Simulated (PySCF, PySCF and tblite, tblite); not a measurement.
# C6H16OSi: conformers and averaged spectra

Which conformers does C6H16OSi (`CCOC[Si](C)(C)C`) populate, and what do their averaged NMR parameters look like?

Computed with tblite 0.8.0 (tight binding) and PySCF 2.14.0 (DFT, with response routines of our own); each step states its level. Atoms count from 0 throughout.

## Step 1: The molecule as given

24 atoms, charge 0, multiplicity 1; geometry from: MMFF94s geometry.

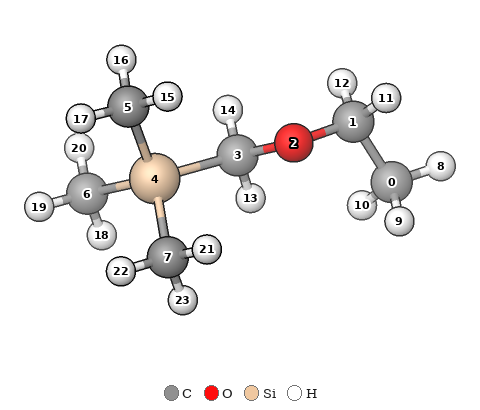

The starting geometry (carbon grey, oxygen red, silicon light orange, hydrogen white), atoms numbered.

## Step 2: GFN2-xTB relaxation, conformer 1

The job: settings as JSON, then the geometry in Å.

```
{"job": {"xc": "GFN2-xTB", "basis": "xTB", "kind": "relax"}, "charge": 0, "multiplicity": 1}
C      3.475300    -0.250900    -0.093000
C      2.594700     0.862200     0.472900
O      1.273300     0.407600     0.714100
C      0.462500     0.385100    -0.483500
Si    -1.361100    -0.119000    -0.169300
C     -2.160300     1.116300     0.986400
C     -2.266800    -0.107000    -1.823300
C     -1.415000    -1.830900     0.574900
H      4.516900     0.067200    -0.143500
H      3.397300    -1.151000     0.529600
H      3.141000    -0.525900    -1.101900
H      3.001000     1.151200     1.457400
H      2.602000     1.747200    -0.148900
H      0.889200    -0.343400    -1.185800
H      0.461200     1.378600    -0.937900
H     -1.638400     1.130800     1.964000
H     -2.117600     2.129000     0.570500
H     -3.204300     0.853400     1.169000
H     -1.811600    -0.817100    -2.509500
H     -3.310900    -0.388600    -1.676200
H     -2.238000     0.891000    -2.269700
H     -0.893300    -1.857200     1.529400
H     -2.450000    -2.137600     0.756100
H     -0.959100    -2.571400    -0.098200
```

Command:

```sh
OMP_NUM_THREADS=1 python ens_run.py task.json out
```

The driver reads the study from task.json and runs its stages one after another.

Log:

```text
step      E/eV     max force
  0    -728.26748    1.105
  1    -728.32878    0.320
  2    -728.34340    0.234
  3    -728.35795    0.264
  4    -728.37403    0.270
  5    -728.38370    0.251
  6    -728.38940    0.169
  7    -728.39362    0.194
  8    -728.39675    0.162
  9    -728.39854    0.102
 10    -728.39947    0.066
 11    -728.40015    0.078
 12    -728.40098    0.081
 13    -728.40202    0.095
 14    -728.40322    0.100
 15    -728.40437    0.103
 16    -728.40536    0.081
 17    -728.40621    0.058
 18    -728.40690    0.052
 19    -728.40740    0.058
 20    -728.40779    0.047
 21    -728.40814    0.048
 22    -728.40850    0.049
 23    -728.40885    0.045
 24    -728.40921    0.056
 25    -728.40962    0.050
 26    -728.41018    0.059
 27    -728.41094    0.065
 28    -728.41186    0.062
 29    -728.41277    0.070
 30    -728.41356    0.069
 31    -728.41422    0.061
 32    -728.41480    0.051
 33    -728.41533    0.055
 34    -728.41586    0.059
 35    -728.41638    0.060
 36    -728.41689    0.043
 37    -728.41732    0.050
 38    -728.41765    0.044
 39    -728.41786    0.034
 40    -728.41786    0.034
 41    -728.41794    0.023
 42    -728.41810    0.023
 43    -728.41816    0.029
 44    -728.41834    0.027
 45    -728.41844    0.026
 46    -728.41858    0.028
 47    -728.41873    0.031
 48    -728.41895    0.042
 49    -728.41920    0.039
 50    -728.41945    0.034
 51    -728.41969    0.037
 52    -728.41995    0.043
 53    -728.42018    0.039
 54    -728.42036    0.031
 55    -728.42048    0.022
 56    -728.42056    0.017
 57    -728.42063    0.018
 58    -728.42070    0.020
 59    -728.42076    0.021
 60    -728.42081    0.017
 61    -728.42086    0.015
 62    -728.42091    0.016
 63    -728.42096    0.024
 64    -728.42102    0.025
 65    -728.42108    0.018
 66    -728.42116    0.022
 67    -728.42125    0.025
 68    -728.42135    0.036
 69    -728.42146    0.037
 70    -728.42157    0.026
 71    -728.42166    0.022
 72    -728.42173    0.019
 73    -728.42179    0.025
 74    -728.42185    0.018
 75    -728.42190    0.015
 76    -728.42194    0.016
 77    -728.42200    0.026
 78    -728.42208    0.030
 79    -728.42215    0.022
 80    -728.42222    0.017
 81    -728.42228    0.016
 82    -728.42234    0.022
 83    -728.42240    0.021
 84    -728.42245    0.017
 85    -728.42250    0.016
 86    -728.42254    0.018
 87    -728.42259    0.016
 88    -728.42263    0.014
 89    -728.42266    0.010
 90    -728.42268    0.011
 91    -728.42271    0.013
 92    -728.42273    0.013
 93    -728.42276    0.009
 94    -728.42278    0.010
 95    -728.42279    0.012
 96    -728.42281    0.013
 97    -728.42284    0.012
 98    -728.42288    0.015
 99    -728.42292    0.016
100    -728.42295    0.010
101    -728.42297    0.009
102    -728.42298    0.009
103    -728.42299    0.008
104    -728.42300    0.007
105    -728.42301    0.006
106    -728.42301    0.006
107    -728.42301    0.004
108    -728.42302    0.003
```

It took 0.73 s on 1 thread of Arm Neoverse V2, shared host.

Gain 0.156 eV; displacement 0.16 Å root mean square.

## Step 3: GFN2-xTB relaxation, conformer 2

The job: settings as JSON, then the geometry in Å.

```
{"job": {"xc": "GFN2-xTB", "basis": "xTB", "kind": "relax"}, "charge": 0, "multiplicity": 1}
C      3.651300     0.928000    -0.509300
C      2.691800    -0.209900    -0.217400
O      1.369100     0.275500    -0.262300
C      0.399600    -0.739900    -0.000100
Si    -1.417700    -0.166700    -0.042800
C     -1.684600     1.179800     1.226400
C     -1.801600     0.499700    -1.765400
C     -2.529600    -1.618500     0.333400
H      4.688400     0.593400    -0.473500
H      3.433600     1.349000    -1.494600
H      3.505200     1.740200     0.213100
H      2.825300    -1.014500    -0.945900
H      2.895400    -0.612300     0.801900
H      0.593400    -1.156900     1.005000
H      0.514800    -1.543800    -0.723900
H     -1.034500     2.039600     1.038500
H     -2.716600     1.528800     1.222500
H     -1.452800     0.803600     2.232500
H     -1.156600     1.349000    -1.996500
H     -1.641400    -0.275700    -2.512900
H     -2.845800     0.836600    -1.817400
H     -3.587600    -1.317400     0.304400
H     -2.384600    -2.414000    -0.391700
H     -2.326400    -2.033900     1.322000
```

Log:

```text
step      E/eV     max force
  0    -728.29139    0.935
  1    -728.34029    0.316
  2    -728.35284    0.232
  3    -728.36666    0.267
  4    -728.38152    0.337
  5    -728.39187    0.324
  6    -728.39759    0.176
  7    -728.40074    0.128
  8    -728.40272    0.102
  9    -728.40397    0.107
 10    -728.40460    0.060
 11    -728.40495    0.049
 12    -728.40532    0.044
 13    -728.40586    0.075
 14    -728.40661    0.085
 15    -728.40747    0.067
 16    -728.40823    0.053
 17    -728.40882    0.049
 18    -728.40929    0.052
 19    -728.40970    0.041
 20    -728.41008    0.042
 21    -728.41050    0.046
 22    -728.41111    0.078
 23    -728.41207    0.102
 24    -728.41343    0.101
 25    -728.41492    0.086
 26    -728.41600    0.071
 27    -728.41657    0.055
 28    -728.41683    0.051
 29    -728.41704    0.037
 30    -728.41704    0.037
 31    -728.41716    0.033
 32    -728.41750    0.029
 33    -728.41763    0.033
 34    -728.41812    0.038
 35    -728.41847    0.034
 36    -728.41877    0.027
 37    -728.41895    0.032
 38    -728.41915    0.038
 39    -728.41940    0.046
 40    -728.41970    0.051
 41    -728.42001    0.047
 42    -728.42029    0.037
 43    -728.42055    0.040
 44    -728.42080    0.040
 45    -728.42099    0.032
 46    -728.42113    0.027
 47    -728.42125    0.029
 48    -728.42140    0.038
 49    -728.42160    0.043
 50    -728.42180    0.036
 51    -728.42197    0.030
 52    -728.42213    0.031
 53    -728.42232    0.041
 54    -728.42256    0.050
 55    -728.42281    0.036
 56    -728.42301    0.031
 57    -728.42320    0.034
 58    -728.42344    0.063
 59    -728.42379    0.078
 60    -728.42420    0.064
 61    -728.42458    0.055
 62    -728.42493    0.055
 63    -728.42536    0.076
 64    -728.42592    0.095
 65    -728.42638    0.067
 66    -728.42661    0.032
 67    -728.42670    0.028
 68    -728.42678    0.029
 69    -728.42687    0.033
 70    -728.42693    0.020
 71    -728.42697    0.012
 72    -728.42700    0.011
 73    -728.42702    0.014
 74    -728.42705    0.012
 75    -728.42707    0.011
 76    -728.42709    0.009
 77    -728.42712    0.014
 78    -728.42716    0.017
 79    -728.42719    0.011
 80    -728.42721    0.013
 81    -728.42722    0.014
 82    -728.42724    0.012
 83    -728.42727    0.014
 84    -728.42730    0.013
 85    -728.42733    0.013
 86    -728.42736    0.013
 87    -728.42739    0.012
 88    -728.42741    0.011
 89    -728.42743    0.009
 90    -728.42745    0.007
 91    -728.42746    0.007
 92    -728.42747    0.007
 93    -728.42748    0.007
 94    -728.42749    0.006
 95    -728.42750    0.005
 96    -728.42750    0.004
 97    -728.42751    0.005
 98    -728.42751    0.004
```

Run time: 0.7 s. Hardware: 1 thread of Arm Neoverse V2, shared host.

Gain 0.136 eV; displacement 0.18 Å root mean square.

## Step 4: GFN2-xTB relaxation, conformer 3

The job: settings as JSON, then the geometry in Å.

```
{"job": {"xc": "GFN2-xTB", "basis": "xTB", "kind": "relax"}, "charge": 0, "multiplicity": 1}
C      3.477100     0.848600     0.141300
C      2.351200    -0.133900     0.414500
O      1.507500    -0.190100    -0.710800
C      0.364900    -1.036800    -0.534700
Si    -1.292500    -0.177900    -0.140200
C     -1.696000     1.030600    -1.528200
C     -2.642800    -1.471200    -0.039300
C     -1.163600     0.745800     1.487300
H      4.161400     0.914200     0.990900
H      4.028100     0.554000    -0.744200
H      3.054100     1.844700    -0.059200
H      2.776300    -1.135500     0.605800
H      1.788700     0.178500     1.319000
H      0.572600    -1.802600     0.237800
H      0.223300    -1.571500    -1.469400
H     -1.766900     0.512700    -2.473200
H     -2.642600     1.537300    -1.331500
H     -0.912900     1.789100    -1.608200
H     -2.424800    -2.188200     0.767100
H     -3.604200    -1.005900     0.185100
H     -2.732700    -2.017300    -0.973300
H     -0.414300     1.532100     1.430400
H     -2.121400     1.213000     1.749500
H     -0.902400     0.050300     2.291200
```

Log:

```text
step      E/eV     max force
  0    -728.24249    0.828
  1    -728.27814    0.263
  2    -728.28965    0.248
  3    -728.30426    0.258
  4    -728.31896    0.271
  5    -728.32894    0.238
  6    -728.33381    0.121
  7    -728.33628    0.124
  8    -728.33767    0.074
  9    -728.33847    0.056
 10    -728.33884    0.035
 11    -728.33884    0.035
 12    -728.33896    0.030
 13    -728.33934    0.035
 14    -728.33953    0.044
 15    -728.34004    0.057
 16    -728.34054    0.060
 17    -728.34121    0.054
 18    -728.34181    0.054
 19    -728.34232    0.049
 20    -728.34264    0.035
 21    -728.34289    0.035
 22    -728.34318    0.046
 23    -728.34364    0.062
 24    -728.34427    0.081
 25    -728.34486    0.073
 26    -728.34529    0.056
 27    -728.34564    0.051
 28    -728.34604    0.059
 29    -728.34655    0.060
 30    -728.34713    0.057
 31    -728.34767    0.056
 32    -728.34814    0.051
 33    -728.34853    0.046
 34    -728.34884    0.040
 35    -728.34908    0.039
 36    -728.34929    0.037
 37    -728.34947    0.032
 38    -728.34963    0.032
 39    -728.34977    0.035
 40    -728.34993    0.037
 41    -728.35013    0.035
 42    -728.35039    0.045
 43    -728.35065    0.040
 44    -728.35091    0.052
 45    -728.35120    0.060
 46    -728.35154    0.055
 47    -728.35191    0.048
 48    -728.35219    0.039
 49    -728.35237    0.028
 50    -728.35248    0.030
 51    -728.35258    0.028
 52    -728.35269    0.025
 53    -728.35280    0.023
 54    -728.35291    0.023
 55    -728.35301    0.027
 56    -728.35312    0.028
 57    -728.35323    0.027
 58    -728.35336    0.032
 59    -728.35353    0.041
 60    -728.35376    0.046
 61    -728.35398    0.044
 62    -728.35418    0.032
 63    -728.35435    0.030
 64    -728.35448    0.044
 65    -728.35461    0.033
 66    -728.35474    0.030
 67    -728.35488    0.023
 68    -728.35498    0.021
 69    -728.35506    0.022
 70    -728.35511    0.015
 71    -728.35514    0.012
 72    -728.35517    0.013
 73    -728.35521    0.016
 74    -728.35527    0.021
 75    -728.35535    0.029
 76    -728.35543    0.025
 77    -728.35551    0.019
 78    -728.35560    0.027
 79    -728.35571    0.029
 80    -728.35583    0.037
 81    -728.35592    0.026
 82    -728.35597    0.015
 83    -728.35600    0.014
 84    -728.35603    0.015
 85    -728.35606    0.012
 86    -728.35607    0.007
 87    -728.35608    0.008
 88    -728.35609    0.010
 89    -728.35611    0.011
 90    -728.35612    0.006
 91    -728.35612    0.005
 92    -728.35613    0.006
 93    -728.35614    0.012
 94    -728.35616    0.018
 95    -728.35620    0.020
 96    -728.35625    0.016
 97    -728.35632    0.021
 98    -728.35644    0.028
 99    -728.35663    0.037
100    -728.35685    0.043
101    -728.35703    0.032
102    -728.35714    0.020
103    -728.35721    0.020
104    -728.35728    0.029
105    -728.35737    0.027
106    -728.35748    0.019
107    -728.35753    0.013
108    -728.35756    0.011
109    -728.35759    0.013
110    -728.35762    0.012
111    -728.35765    0.011
112    -728.35768    0.015
113    -728.35772    0.017
114    -728.35777    0.023
115    -728.35786    0.021
116    -728.35794    0.023
117    -728.35802    0.027
118    -728.35811    0.027
119    -728.35821    0.027
120    -728.35832    0.024
121    -728.35839    0.028
122    -728.35848    0.018
123    -728.35855    0.017
124    -728.35863    0.016
125    -728.35871    0.013
126    -728.35877    0.014
127    -728.35883    0.019
128    -728.35891    0.022
129    -728.35899    0.016
130    -728.35906    0.015
131    -728.35910    0.014
132    -728.35915    0.016
133    -728.35921    0.021
134    -728.35930    0.019
135    -728.35940    0.021
136    -728.35947    0.018
137    -728.35952    0.013
138    -728.35957    0.016
139    -728.35965    0.021
140    -728.35975    0.023
141    -728.35988    0.028
142    -728.36010    0.045
143    -728.36051    0.058
144    -728.36109    0.067
145    -728.36117    0.106
146    -728.36148    0.066
147    -728.36217    0.079
148    -728.36249    0.038
149    -728.36278    0.037
150    -728.36332    0.038
151    -728.36356    0.037
152    -728.36397    0.038
153    -728.36431    0.046
154    -728.36402    0.110
155    -728.36488    0.048
156    -728.36512    0.037
157    -728.36547    0.053
158    -728.36576    0.036
159    -728.36626    0.047
160    -728.36683    0.045
161    -728.36744    0.058
162    -728.36787    0.063
163    -728.36844    0.105
164    -728.36920    0.082
165    -728.36983    0.047
166    -728.37056    0.057
167    -728.37114    0.059
168    -728.37165    0.077
169    -728.37228    0.080
170    -728.37289    0.060
171    -728.37362    0.053
172    -728.37391    0.047
173    -728.37429    0.031
174    -728.37452    0.028
175    -728.37467    0.029
176    -728.37484    0.031
177    -728.37506    0.030
178    -728.37522    0.036
179    -728.37538    0.031
180    -728.37549    0.019
181    -728.37556    0.017
182    -728.37563    0.019
183    -728.37569    0.019
184    -728.37576    0.017
185    -728.37583    0.017
186    -728.37589    0.022
187    -728.37595    0.022
188    -728.37600    0.016
189    -728.37606    0.014
190    -728.37611    0.014
191    -728.37617    0.016
192    -728.37623    0.018
193    -728.37629    0.016
194    -728.37636    0.019
195    -728.37642    0.017
196    -728.37647    0.013
197    -728.37651    0.015
198    -728.37655    0.017
199    -728.37660    0.021
200    -728.37665    0.017
201    -728.37669    0.016
202    -728.37673    0.018
203    -728.37679    0.026
204    -728.37687    0.030
205    -728.37696    0.025
206    -728.37701    0.015
207    -728.37706    0.014
208    -728.37710    0.018
209    -728.37715    0.018
210    -728.37718    0.013
211    -728.37721    0.011
212    -728.37723    0.014
213    -728.37725    0.015
214    -728.37727    0.010
215    -728.37730    0.012
216    -728.37731    0.014
217    -728.37734    0.012
218    -728.37735    0.010
219    -728.37737    0.007
220    -728.37738    0.009
221    -728.37739    0.007
222    -728.37740    0.007
223    -728.37741    0.009
224    -728.37742    0.009
225    -728.37744    0.006
226    -728.37745    0.006
227    -728.37745    0.007
228    -728.37746    0.007
229    -728.37747    0.006
230    -728.37748    0.008
231    -728.37749    0.007
232    -728.37750    0.006
233    -728.37751    0.007
234    -728.37752    0.007
235    -728.37754    0.008
236    -728.37755    0.007
237    -728.37756    0.005
238    -728.37756    0.007
239    -728.37757    0.007
240    -728.37758    0.008
241    -728.37759    0.007
242    -728.37760    0.009
243    -728.37760    0.010
244    -728.37761    0.008
245    -728.37762    0.007
246    -728.37763    0.007
247    -728.37765    0.010
248    -728.37766    0.013
249    -728.37768    0.010
250    -728.37769    0.008
251    -728.37770    0.006
252    -728.37771    0.008
253    -728.37772    0.007
254    -728.37772    0.005
255    -728.37773    0.006
256    -728.37774    0.009
257    -728.37774    0.008
258    -728.37775    0.006
259    -728.37776    0.005
260    -728.37776    0.006
261    -728.37777    0.006
262    -728.37777    0.005
263    -728.37777    0.005
264    -728.37778    0.005
265    -728.37779    0.009
266    -728.37779    0.008
267    -728.37780    0.004
268    -728.37780    0.003
```

It took 1.8 s on 1 thread of Arm Neoverse V2, shared host.

Gain 0.135 eV; displacement 0.63 Å root mean square.

## Step 5: GFN2-xTB relaxation, conformer 4

The job: settings as JSON, then the geometry in Å.

```
{"job": {"xc": "GFN2-xTB", "basis": "xTB", "kind": "relax"}, "charge": 0, "multiplicity": 1}
C      3.461800     0.380500    -0.474900
C      2.075600     0.823400    -0.965000
O      1.234000    -0.312500    -1.127300
C      0.595000    -0.753600     0.066400
Si    -1.242300    -0.279600     0.290700
C     -2.231200    -0.930700    -1.175000
C     -1.889700    -1.029300     1.871000
C     -1.385400     1.594200     0.371700
H      4.135000     1.236900    -0.409500
H      3.394900    -0.090100     0.515900
H      3.879700    -0.357800    -1.159700
H      1.628600     1.548000    -0.273200
H      2.177700     1.300400    -1.923800
H      1.157300    -0.443200     0.960300
H      0.628000    -1.847000     0.052700
H     -1.861700    -0.501400    -2.097900
H     -2.143100    -2.015800    -1.234400
H     -3.285700    -0.677400    -1.069900
H     -1.806700    -2.119700     1.853000
H     -1.317000    -0.664600     2.741100
H     -2.946100    -0.766900     2.027600
H     -2.435200     1.889000     0.516300
H     -0.795200     1.995300     1.210800
H     -1.040000     2.041800    -0.559400
```

Log:

```text
step      E/eV     max force
  0    -728.21669    1.122
  1    -728.27032    0.378
  2    -728.28524    0.298
  3    -728.30227    0.311
  4    -728.32074    0.266
  5    -728.33321    0.227
  6    -728.33917    0.152
  7    -728.34234    0.162
  8    -728.34414    0.100
  9    -728.34508    0.074
 10    -728.34555    0.047
 11    -728.34580    0.041
 12    -728.34600    0.031
 13    -728.34600    0.031
 14    -728.34610    0.021
 15    -728.34626    0.022
 16    -728.34633    0.025
 17    -728.34654    0.031
 18    -728.34673    0.029
 19    -728.34695    0.033
 20    -728.34717    0.041
 21    -728.34742    0.041
 22    -728.34767    0.038
 23    -728.34790    0.033
 24    -728.34812    0.034
 25    -728.34842    0.046
 26    -728.34879    0.046
 27    -728.34917    0.040
 28    -728.34942    0.039
 29    -728.34957    0.037
 30    -728.34972    0.039
 31    -728.34990    0.038
 32    -728.35006    0.031
 33    -728.35016    0.018
 34    -728.35023    0.021
 35    -728.35030    0.025
 36    -728.35037    0.024
 37    -728.35044    0.021
 38    -728.35051    0.018
 39    -728.35057    0.021
 40    -728.35064    0.023
 41    -728.35072    0.020
 42    -728.35079    0.021
 43    -728.35086    0.023
 44    -728.35093    0.023
 45    -728.35102    0.031
 46    -728.35114    0.031
 47    -728.35127    0.026
 48    -728.35142    0.037
 49    -728.35159    0.040
 50    -728.35178    0.035
 51    -728.35197    0.027
 52    -728.35211    0.023
 53    -728.35222    0.020
 54    -728.35231    0.022
 55    -728.35239    0.024
 56    -728.35246    0.015
 57    -728.35250    0.014
 58    -728.35254    0.015
 59    -728.35258    0.017
 60    -728.35262    0.016
 61    -728.35266    0.015
 62    -728.35270    0.013
 63    -728.35273    0.018
 64    -728.35276    0.017
 65    -728.35280    0.012
 66    -728.35284    0.014
 67    -728.35290    0.022
 68    -728.35299    0.035
 69    -728.35309    0.036
 70    -728.35318    0.022
 71    -728.35324    0.016
 72    -728.35329    0.014
 73    -728.35331    0.015
 74    -728.35333    0.008
 75    -728.35334    0.008
 76    -728.35334    0.006
 77    -728.35335    0.009
 78    -728.35336    0.007
 79    -728.35337    0.007
 80    -728.35338    0.008
 81    -728.35339    0.010
 82    -728.35341    0.014
 83    -728.35345    0.014
 84    -728.35349    0.019
 85    -728.35353    0.016
 86    -728.35356    0.014
 87    -728.35359    0.014
 88    -728.35362    0.010
 89    -728.35363    0.010
 90    -728.35364    0.010
 91    -728.35366    0.010
 92    -728.35367    0.009
 93    -728.35368    0.005
 94    -728.35368    0.004
```

Wall time 0.64 s (1 thread of Arm Neoverse V2, shared host).

Relaxing gained 0.137 eV and moved the atoms by 0.12 Å on average (rms).

(Part 1 of 3 ends here.)
